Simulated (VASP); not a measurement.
# SnAs: structure and properties in VASP, part 2 of 4

How well does PBEsol reproduce what experiment finds for SnAs? The cell is relaxed first, and properties follow on it. The start is a computed cell from the Materials Project.

VASP 6.6.1, plane waves and PAW; the level of theory is named at each step.

Still holding for the runs below: This run has no spin polarisation. Its electron count is odd, so without a moment it is a metal by construction.

So far. Step 2 (Full relaxation (PBEsol)): It ends with forces that vanish by symmetry and a pressure of 0.01 GPa. Step 3 (Second relaxation): It ends with forces that vanish by symmetry and a pressure of -0.03 GPa. The volume moved by under 0.01 %: the run met its threshold at the first step. The relaxed cell has a = 5.717 Å (conventional setting).

**4. Single point with fields (PBEsol)**

Level of this step: PBEsol; plane waves and PAW (Sn_d, As) (VASP).

A single point on the relaxed cell gives a clean self-consistent state, with density, ELF and potential written out.

File INCAR:

```
SYSTEM = SnAs
PREC = Accurate
ENCUT = 400
EDIFF = 1E-06
NELM = 100
ISMEAR = 0
SIGMA = 0.05
LREAL = .FALSE.
ALGO = Normal
GGA = PS
NBANDS = 15
LORBIT = 11
LWAVE = .FALSE.
LCHARG = .TRUE.
ISIF = 2
LELF = .TRUE.
LVHAR = .TRUE.
```

File POSCAR:

```
SnAs
1.0
    0.0000000000      2.8585767156      2.8585767156
    2.8585767156      0.0000000000      2.8585767156
    2.8585767156      2.8585767156      0.0000000000
Sn As
1 1
Direct
    0.5000000000      0.5000000000      0.5000000000
    0.0000000000      0.0000000000      0.0000000000
```

File KPOINTS:

```
Automatic mesh
0
Gamma
7 7 7
0 0 0
```

The projector-augmented-wave data sets are Sn_d and As (PBE family, release 64).

Run with:

```
$ mpirun -np 2 vasp_std
```

Log:

```text
[banner, memory and clock lines left out]
running    2 mpi-ranks, on    1 nodes
 distrk:  each k-point on    2 cores,    1 groups
 distr:  one band on    1 cores,    2 groups

 POSCAR found type information on POSCAR SnAs
 POSCAR found :  2 types and       2 ions
 [... a notice as in an earlier step ...]

 LDA part: xc-table for (Slater+PW92), standard interpolation
|                                                                             |
|           W    W    AA    RRRRR   N    N  II  N    N   GGGG   !!!           |
|           W    W   A  A   R    R  NN   N  II  NN   N  G    G  !!!           |
|           W    W  A    A  R    R  N N  N  II  N N  N  G       !!!           |
|           W WW W  AAAAAA  RRRRR   N  N N  II  N  N N  G  GGG   !            |
|           WW  WW  A    A  R   R   N   NN  II  N   NN  G    G                |
|           W    W  A    A  R    R  N    N  II  N    N   GGGG   !!!           |
|                                                                             |
|     The number of bands has been changed from the values supplied in        |
|     The orbitals not found in the WAVECAR file will be initialized with     |
|     random numbers, which is usually adequate. For correlated               |
|     calculations, however, you should redo the groundstate calculation.     |
|     I found NBANDS = 15. Now, NBANDS = 16.                                  |
|                                                                             |

 POSCAR, INCAR and KPOINTS ok, starting setup
 FFT: planning ... GRIDC
 FFT: planning ... GRID_SOFT
 FFT: planning ... GRID
 WAVECAR not read
 entering main loop
       N       E                     dE             d eps       ncg     rms          rms(c)
DAV:   1     0.983850873904E+02    0.98385E+02   -0.82500E+03   656   0.134E+03
DAV:   2    -0.186121793314E+01   -0.10025E+03   -0.97821E+02   688   0.309E+02
DAV:   3    -0.945429960404E+01   -0.75931E+01   -0.75557E+01   864   0.746E+01
DAV:   4    -0.960690018965E+01   -0.15260E+00   -0.15259E+00   720   0.118E+01
DAV:   5    -0.961101255838E+01   -0.41124E-02   -0.41123E-02   856   0.190E+00    0.275E+00
DAV:   6    -0.951014227579E+01    0.10087E+00   -0.17831E-01   952   0.445E+00    0.161E+00
DAV:   7    -0.950155182846E+01    0.85904E-02   -0.43285E-02   840   0.165E+00    0.525E-01
DAV:   8    -0.950052160384E+01    0.10302E-02   -0.43944E-03   800   0.692E-01    0.662E-02
DAV:   9    -0.950049186370E+01    0.29740E-04   -0.46025E-04   872   0.238E-01    0.571E-02
DAV:  10    -0.950049133858E+01    0.52512E-06   -0.39819E-05   776   0.459E-02    0.260E-02
DAV:  11    -0.950048850894E+01    0.28296E-05   -0.15373E-05   960   0.425E-02    0.363E-03
DAV:  12    -0.950048864133E+01   -0.13239E-06   -0.11308E-06   552   0.687E-03
   1 F= -.95004886E+01 E0= -.94991889E+01  d E =-.259947E-02
```

Wall time 6 s (2 MPI ranks of Intel Xeon Platinum 8259CL at 2.50GHz (Skylake/Cascade Lake), shared host); peak memory 0.25 GiB.

OUTCAR, selected parts (step 4):

```text
The static configuration has the point symmetry O_h .

 Found     20 irreducible k-points:

   k-points           NKPTS =     20   k-points in BZ     NKDIM =     20   number of bands    NBANDS=     16

   NELECT =      19.0000    total number of electrons

 E-fermi :   6.9580

 k-point     1 :       0.0000    0.0000    0.0000
  band No.  band energies     occupation
    ...
      6      -6.2629      2.00000
      7       4.2984      2.00000
      8       5.8616      2.00000
      9       5.8616      2.00000
     10       5.8616      2.00000
     11      12.4359      0.00000
     12      12.4359      0.00000
     13      12.4359      0.00000
     14      12.9520      0.00000
     15      12.9520      0.00000
    ...

 k-point     2 :       0.1429    0.0000    0.0000
  band No.  band energies     occupation
    ...
      6      -6.0184      2.00000
      7       2.6997      2.00000
      8       5.8910      2.00000
      9       5.8910      2.00000
     10       6.9687      0.76355
     11      11.1957      0.00000
     12      11.1957      0.00000
     13      11.2875      0.00000
     14      12.9695      0.00000
     15      13.5127      0.00000
    ...

  Total       -0.0094849     -0.0094849     -0.0094849      0.0000000     -0.0000000      0.0000000
  in kB       -0.3252839     -0.3252839     -0.3252839      0.0000000     -0.0000000      0.0000000
  external PRESSURE =      -0.3252839 kB  Pullay stress =       0.0000000 kB

  FREE ENERGIE OF THE ION-ELECTRON SYSTEM (eV)
  ---------------------------------------------------
  free  energy   TOTEN  =        -9.5004886413 eV

  energy  without entropy=       -9.4978891742  energy(sigma->0) =       -9.49918891

[... 10 parts as in an earlier step ...]

[... 4 further parts left out ...]
```

Numbers from this step:

- SCF cycles: 12
- bands: 16
- pressure: -0.03253 GPa

Valence electrons inside each PAW sphere by angular momentum. Sphere charges, by row:

```
atom  s (e)  p (e)  d (e)  tot (e)
 Sn1  1.224   0.95  10.02    12.19
 As2  1.266  1.441  0.034    2.742
```

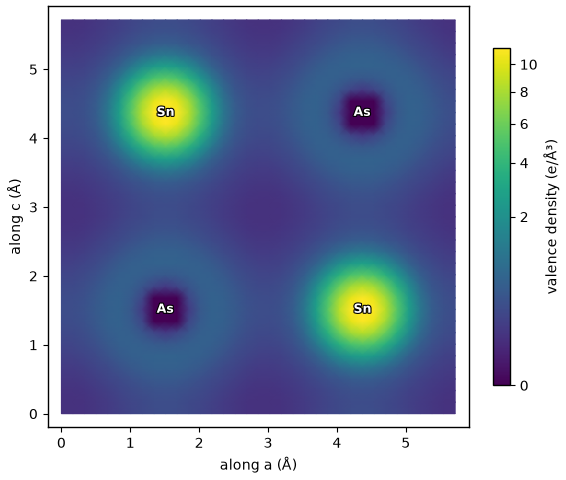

Valence density in the ac plane of the conventional cell at fractional y = 0.000, with atoms of Sn and As within 0.2 Å of it. It is the smooth field of the valence electrons, not physical close to the nuclei. The map starts off the cell's origin, so that atoms lie inside it. The colour scale is stretched toward low values.

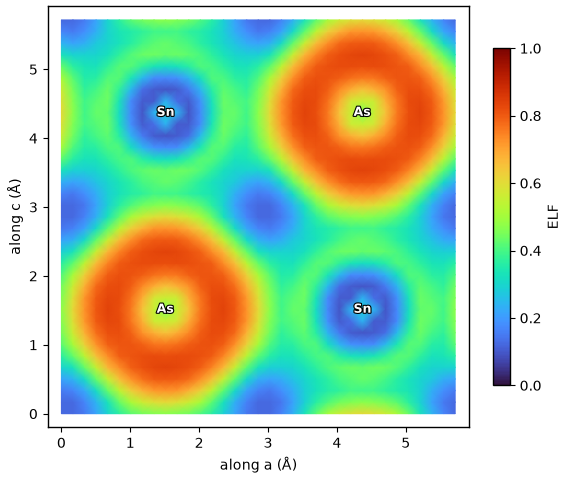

ELF in the ac plane of the conventional cell at fractional y = 0.000, with atoms of Sn and As within 0.2 Å of it. It is the smooth field of the valence electrons, not physical close to the nuclei. The map starts off the cell's origin, so that atoms lie inside it.

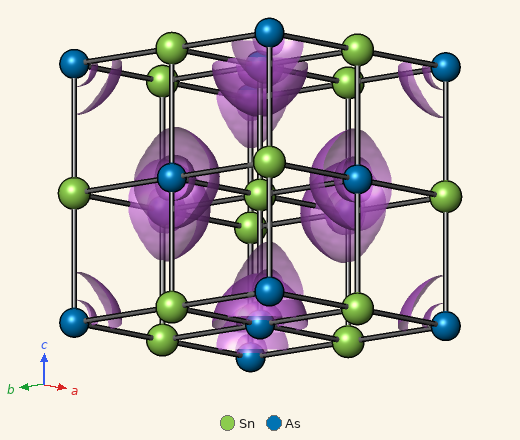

Surface of ELF = 0.76.

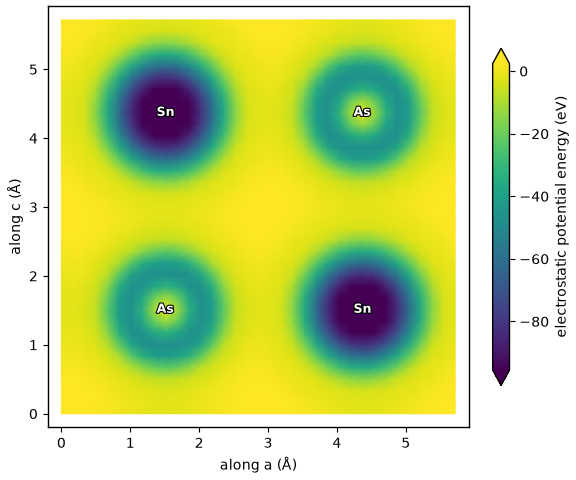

Electrostatic potential energy in the ac plane of the conventional cell at fractional y = 0.000, with atoms of Sn and As within 0.2 Å of it. With pseudopotentials it is smooth inside the atoms' cores, unlike the true potential. The map starts off the cell's origin, so that atoms lie inside it.

In this run the pressure is -0.03 GPa, small enough to go on.

**5. Band structure (PBEsol)**

The mesh alone shows little of the dispersion and can miss band extrema, so KPOINTS_OPT adds a path through the symmetry points after the self-consistent cycle.

File INCAR:

```
SYSTEM = SnAs
PREC = Accurate
ENCUT = 400
EDIFF = 1E-06
NELM = 100
ISMEAR = 0
SIGMA = 0.05
LREAL = .FALSE.
ALGO = Normal
GGA = PS
NBANDS = 21
LORBIT = 11
LWAVE = .FALSE.
LCHARG = .FALSE.
KPAR = 2
```

POSCAR is that of step 4.

KPOINTS is that of step 4.

File KPOINTS_OPT:

```
Line mode
16
Line-mode
Reciprocal
  0.00000000   0.00000000   0.00000000 GAMMA
  0.50000000   0.00000000   0.50000000 X

  0.50000000   0.00000000   0.50000000 X
  0.50000000   0.25000000   0.75000000 W

  0.50000000   0.25000000   0.75000000 W
  0.37500000   0.37500000   0.75000000 K

  0.37500000   0.37500000   0.75000000 K
  0.00000000   0.00000000   0.00000000 GAMMA

  0.00000000   0.00000000   0.00000000 GAMMA
  0.50000000   0.50000000   0.50000000 L

  0.50000000   0.50000000   0.50000000 L
  0.62500000   0.25000000   0.62500000 U

  0.62500000   0.25000000   0.62500000 U
  0.50000000   0.25000000   0.75000000 W

  0.50000000   0.25000000   0.75000000 W
  0.50000000   0.50000000   0.50000000 L

  0.50000000   0.50000000   0.50000000 L
  0.37500000   0.37500000   0.75000000 K

  0.62500000   0.25000000   0.62500000 U
  0.50000000   0.00000000   0.50000000 X
```

Run with:

```
$ mpirun -np 2 vasp_std
```

Log:

```text
[... set-up lines as in an earlier step ...]
 entering main loop
       N       E                     dE             d eps       ncg     rms          rms(c)
DAV:   1     0.121752486173E+03    0.12175E+03   -0.76820E+03   911   0.984E+02
DAV:   2     0.250248757004E+01   -0.11925E+03   -0.11353E+03   891   0.307E+02
DAV:   3    -0.931483431969E+01   -0.11817E+02   -0.11739E+02   968   0.726E+01
DAV:   4    -0.960530673695E+01   -0.29047E+00   -0.29036E+00   990   0.117E+01
DAV:   5    -0.961095469900E+01   -0.56480E-02   -0.56477E-02  1005   0.175E+00    0.276E+00
DAV:   6    -0.950999420018E+01    0.10096E+00   -0.13444E-01  1272   0.341E+00    0.161E+00
DAV:   7    -0.950156597995E+01    0.84282E-02   -0.39055E-02  1110   0.126E+00    0.524E-01
DAV:   8    -0.950052738173E+01    0.10386E-02   -0.40261E-03  1145   0.555E-01    0.700E-02
DAV:   9    -0.950049055785E+01    0.36824E-04   -0.39219E-04  1168   0.183E-01    0.591E-02
DAV:  10    -0.950049052540E+01    0.32450E-07   -0.38991E-05   998   0.368E-02    0.239E-02
DAV:  11    -0.950048840262E+01    0.21228E-05   -0.11691E-05  1219   0.317E-02    0.577E-03
DAV:  12    -0.950048868028E+01   -0.27766E-06   -0.11537E-06   792   0.558E-03
   1 F= -.95004887E+01 E0= -.94991890E+01  d E =-.259945E-02
 Start KPOINTS_OPT (optional k-point list driver)
k-point batch [1-20\160]
       N       E                     dE             ncg
DAV:   1     0.316492029641E+02   -0.67774E+04      932
DAV:   2    -0.238821148137E+04   -0.24199E+04      878
DAV:   3    -0.263414320882E+04   -0.24593E+03      971
DAV:   4    -0.264021746586E+04   -0.60743E+01     1008
DAV:   5    -0.264033761585E+04   -0.12015E+00     1084
DAV:   6    -0.264034270591E+04   -0.50901E-02     1135
DAV:   7    -0.264034285908E+04   -0.15317E-03     1181
DAV:   8    -0.264034286180E+04   -0.27143E-05      897
DAV:   9    -0.264034286189E+04   -0.94864E-07      721
[...]
k-point batch [141-160\160]
       N       E                     dE             ncg
DAV:   1    -0.305030842058E+03   -0.11909E+05      926
DAV:   2    -0.254523937810E+04   -0.22402E+04      873
DAV:   3    -0.275687817737E+04   -0.21164E+03     1044
DAV:   4    -0.276162191714E+04   -0.47437E+01     1049
DAV:   5    -0.276172491859E+04   -0.10300E+00     1009
DAV:   6    -0.276173014756E+04   -0.52290E-02     1207
DAV:   7    -0.276173024776E+04   -0.10020E-03     1062
DAV:   8    -0.276173024858E+04   -0.82249E-06      902
```

Run time: 32 s. Hardware: 2 MPI ranks; peak memory 0.32 GiB; 62 s of CPU time.

Parts of OUTCAR (step 5):

```text
   k-points           NKPTS =     20   k-points in BZ     NKDIM =     20   number of bands    NBANDS=     21

   NELECT =      19.0000    total number of electrons

 E-fermi :   6.9580

 k-point     2 :       0.1429    0.0000    0.0000
  band No.  band energies     occupation
    ...
      6      -6.0184      2.00000
      7       2.6997      2.00000
      8       5.8910      2.00000
      9       5.8910      2.00000
     10       6.9686      0.76345
     11      11.1957      0.00000
     12      11.1957      0.00000
     13      11.2875      0.00000
     14      12.9695      0.00000
     15      13.5127      0.00000
    ...

  Total       -0.0082634     -0.0082634     -0.0082634     -0.0000000      0.0000000     -0.0000000
  in kB       -0.2833932     -0.2833932     -0.2833932     -0.0000000      0.0000000     -0.0000000
  external PRESSURE =      -0.2833932 kB  Pullay stress =       0.0000000 kB

 POSITION                                       TOTAL-FORCE (eV/Angst)
 -----------------------------------------------------------------------------------
      2.85858      2.85858      2.85858        -0.000000     -0.000000     -0.000000
      0.00000      0.00000      0.00000         0.000000      0.000000      0.000000
 -----------------------------------------------------------------------------------
    total drift:                                0.000000      0.000000      0.000000

  FREE ENERGIE OF THE ION-ELECTRON SYSTEM (eV)
  ---------------------------------------------------
  free  energy   TOTEN  =        -9.5004886803 eV

  energy  without entropy=       -9.4978892350  energy(sigma->0) =       -9.49918896

[... 9 parts as in an earlier step ...]

[... 7 further parts left out ...]
```

Spin-orbit coupling is off here; with elements this heavy it splits and shifts levels by tenths of an eV or more.

This step gave:

```
bands    : 21
pressure : -0.02834 GPa
```

Electronic bands along the path, in eV, zero at the Fermi level; # counts the bands kept:

```
    point     #1     #2     #3     #4    #5    #6    #7    #8
        Γ  -2.66  -1.10  -1.10  -1.10  5.48  5.48  5.48  5.99
        X  -5.87  -5.55  -3.32  -3.32  2.66  7.55  7.55  9.06
        W  -7.09  -4.87  -4.87   0.91  2.16  5.94  5.94  8.85
        K  -7.22  -5.34  -2.68  -1.82  4.50  5.05  6.15  7.73
        Γ  -2.66  -1.10  -1.10  -1.10  5.48  5.48  5.48  5.99
        L  -8.53  -0.62  -0.62   0.84  1.35  1.35  2.38  9.79
        U  -7.22  -5.34  -2.68  -1.82  4.50  5.05  6.15  7.73
        W  -7.09  -4.87  -4.87   0.91  2.16  5.94  5.94  8.85
        L  -8.53  -0.62  -0.62   0.84  1.35  1.35  2.38  9.79
        K  -7.22  -5.34  -2.68  -1.82  4.50  5.05  6.15  7.73
jump to U  -7.22  -5.34  -2.68  -1.82  4.50  5.05  6.15  7.73
        X  -5.87  -5.55  -3.32  -3.32  2.66  7.55  7.55  9.06
```

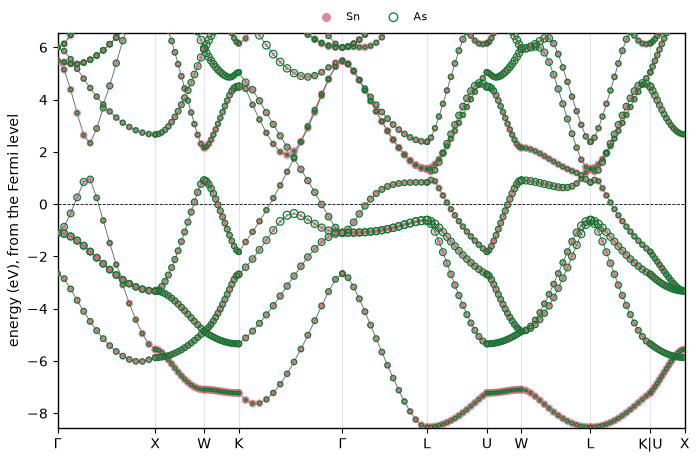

Electronic bands along the path; dots are coloured as in the legend, and their area grows with the weight.

There is no gap at this level.

**6. Total and projected DOS (PBEsol)**

A density of states needs more k-points than a total energy; ISMEAR = -5 takes tetrahedra, and LORBIT projects the states on the PAW spheres. The mesh is finer than in the run before.

INCAR: that of step 5 with these lines changed.

```diff
@@ -5,3 +5,3 @@
 NELM = 100
-ISMEAR = 0
+ISMEAR = -5
 SIGMA = 0.05
@@ -15 +15,2 @@
 KPAR = 2
+NEDOS = 2001
```

POSCAR is that of step 5.

File KPOINTS:

```
Automatic mesh
0
Gamma
10 10 10
0 0 0
```

Run with:

```
$ mpirun -np 2 vasp_std
```

Log:

```text
[... set-up lines as in an earlier step ...]
 entering main loop
       N       E                     dE             d eps       ncg     rms          rms(c)
DAV:   1     0.122039020607E+03    0.12204E+03   -0.76889E+03  2139   0.994E+02
DAV:   2     0.253430275956E+01   -0.11950E+03   -0.11351E+03  2088   0.312E+02
DAV:   3    -0.936084778666E+01   -0.11895E+02   -0.11808E+02  2326   0.723E+01
DAV:   4    -0.964551072574E+01   -0.28466E+00   -0.28454E+00  2388   0.116E+01
DAV:   5    -0.965089937799E+01   -0.53887E-02   -0.53876E-02  2295   0.173E+00    0.275E+00
DAV:   6    -0.954629039021E+01    0.10461E+00   -0.14709E-01  2970   0.349E+00    0.161E+00
DAV:   7    -0.953808269843E+01    0.82077E-02   -0.42193E-02  2623   0.127E+00    0.539E-01
DAV:   8    -0.953696858097E+01    0.11141E-02   -0.38699E-03  2690   0.545E-01    0.682E-02
DAV:   9    -0.953699677763E+01   -0.28197E-04   -0.30554E-04  2676   0.159E-01    0.588E-02
DAV:  10    -0.953699279775E+01    0.39799E-05   -0.29909E-05  2371   0.298E-02    0.268E-02
DAV:  11    -0.953698229415E+01    0.10504E-04   -0.82000E-06  2810   0.248E-02    0.400E-03
DAV:  12    -0.953698322986E+01   -0.93571E-06   -0.91240E-07  1675   0.604E-03
   1 F= -.95369832E+01 E0= -.95369832E+01  d E =0.000000E+00
 -----------------------------------------------------------------------------
|                                                                             |
|           W    W    AA    RRRRR   N    N  II  N    N   GGGG   !!!           |
|           W    W   A  A   R    R  NN   N  II  NN   N  G    G  !!!           |
|           W    W  A    A  R    R  N N  N  II  N N  N  G       !!!           |
|           W WW W  AAAAAA  RRRRR   N  N N  II  N  N N  G  GGG   !            |
|           WW  WW  A    A  R   R   N   NN  II  N   NN  G    G                |
|           W    W  A    A  R    R  N    N  II  N    N   GGGG   !!!           |
|                                                                             |
|     Tetrahedron method does not include variations of the Fermi             |
|     occupations, so forces and stress will be inaccurate. We suggest        |
|     using a different smearing scheme ISMEAR = 1 or 2 for metals in         |
|     relaxations.                                                            |
|                                                                             |
 -----------------------------------------------------------------------------
```

Wall time 13 s (2 MPI ranks); peak memory 0.32 GiB.

OUTCAR, selected parts (step 6):

```text
   k-points           NKPTS =     47   k-points in BZ     NKDIM =     47   number of bands    NBANDS=     21

   NELECT =      19.0000    total number of electrons

 E-fermi :   6.9663

 k-point     1 :       0.0000    0.0000    0.0000
  band No.  band energies     occupation
    ...
      6      -6.2575      2.00000
      7       4.3008      2.00000
      8       5.8678      2.00000
      9       5.8678      2.00000
     10       5.8678      2.19338
     11      12.4340      0.00000
     12      12.4340      0.00000
     13      12.4340      0.00000
     14      12.9527      0.00000
     15      12.9527      0.00000
    ...

  Total       -0.0279073     -0.0279073     -0.0279073     -0.0000000     -0.0000000     -0.0000000
  in kB       -0.9570830     -0.9570830     -0.9570830     -0.0000000     -0.0000000     -0.0000000
  external PRESSURE =      -0.9570830 kB  Pullay stress =       0.0000000 kB

 POSITION                                       TOTAL-FORCE (eV/Angst)
 -----------------------------------------------------------------------------------
      2.85858      2.85858      2.85858        -0.000000      0.000000      0.000000
      0.00000      0.00000      0.00000         0.000000     -0.000000     -0.000000
 -----------------------------------------------------------------------------------
    total drift:                                0.000000      0.000000      0.000000

  FREE ENERGIE OF THE ION-ELECTRON SYSTEM (eV)
  ---------------------------------------------------
  free  energy   TOTEN  =        -9.5369832299 eV

  energy  without entropy=       -9.5369832299  energy(sigma->0) =       -9.53698323

[... 6 parts as in an earlier step ...]

[... 10 further parts left out ...]
```

With tetrahedra the forces and stress of a metal are not exact derivatives of the energy.

Numbers from this step:

* irreducible k-points: 47
* free energy (TOTEN): -9.537 eV
* Fermi energy: 6.966 eV
* pressure: -0.09571 GPa
* DOS at the Fermi level: 0.8016 states/eV/cell

The density of states has structure finer than the step of the table below, so its rows give means over 2 eV, whole bins alone (the curve runs from -12.0 to 7.90 eV). Peaks (eV: height): total -10.5: 1.76, 3.7: 1.53, 4.8: 1.75, 6.3: 1.61; As p -1.2: 0.434, 0.4: 0.303, 4.8: 0.315, 6.3: 0.280; Sn p -3.2: 0.252, 2.3: 0.494, 4.9: 0.300, 7.2: 0.339; Sn s -7.6: 0.627, 0.4: 0.183; As s -10.5: 1.04.

States under -12.0 eV and over 7.9 eV are left out. Table of density of states by energy, zero at the Fermi level; means over each step; values in states/eV/cell:

```
energy (eV)  total    As p     Sn p    Sn s    As s     Sn d     As d
        -10  0.416  9.3e-4   0.0127  0.0131   0.235  0.00617   1.1e-4
         -8  0.557  0.0463  0.00725   0.260  0.0289  0.00234  0.00151
         -6  0.488  0.0499   0.0274   0.162  0.0597  0.00275  0.00128
         -4  0.848   0.183    0.153  0.0368  0.0188  0.00937  0.00294
         -2   1.22   0.341    0.196  0.0406  0.0160   0.0260  0.00646
          0  0.867   0.201    0.137  0.0977  0.0266   0.0229   0.0114
          2  0.783  0.0870    0.256  0.0211  0.0366   0.0166   0.0237
          4   1.30   0.209    0.252  0.0472  0.0253   0.0596   0.0482
          6   1.30   0.232    0.255  0.0262  0.0130   0.0671   0.0502
```

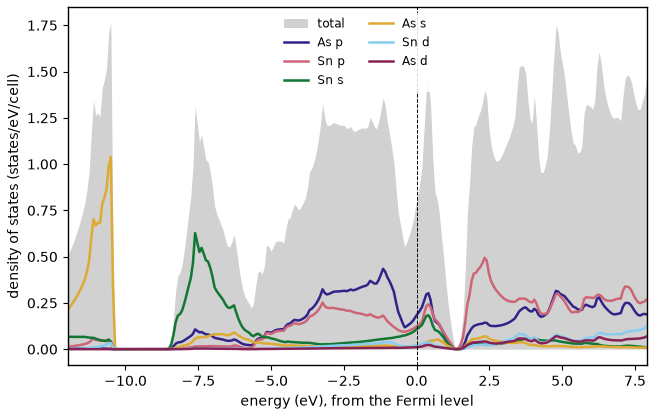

Density of states, plotted against energy.

The finer mesh and the other smearing move the Fermi level by +0.01 eV from the 7×7×7 run, a small shift, which tests the Fermi level alone. Of the states within 0.3 eV of the Fermi level, the largest shares in the PAW spheres are As p 22 %, Sn p 16 % and Sn s 13 %. The rest lies in smaller channels or between the spheres.

(Part 2 of 4 ends here.)

[Lines on the potential files, build, host, timing and source positions are cut from VASP's logs without a mark.]

[Logs are printed without paths, hosts, clocks, repeated set-up lines and the standing remarks that a program may print on its own settings, such as how far it seeks lower states.]

[Hosts, paths, dates, database ids (printed as entryN), source tags and the programs' standing remarks are cut or masked in the printed files.]

[A measured line is paired with the nearest computed mode of its activity, which favours agreement.]

[In band tables of VASP the shares of atoms and orbitals are scaled to a sum of 1 inside the atoms' spheres.]
